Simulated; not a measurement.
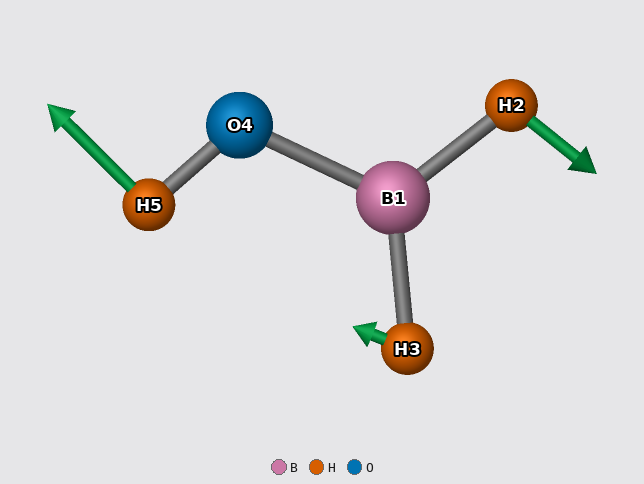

The arrows show one normal mode. Harmonic vibrations computed with RKS PBE0-D4/def2-TZVP at a stationary point of the same level.

> What kind of motion is it?

Mostly angle bending.

> At what wavenumber does it lie?

1173 cm⁻¹; it is mode 4 of 9 counted from the lowest.

Run time: the PBE0-D4/def2-TZVP vibrational analysis behind this (5 atoms in its input) took 3.1 s of wall time on 4 threads (processor not recorded). The program was a development build.
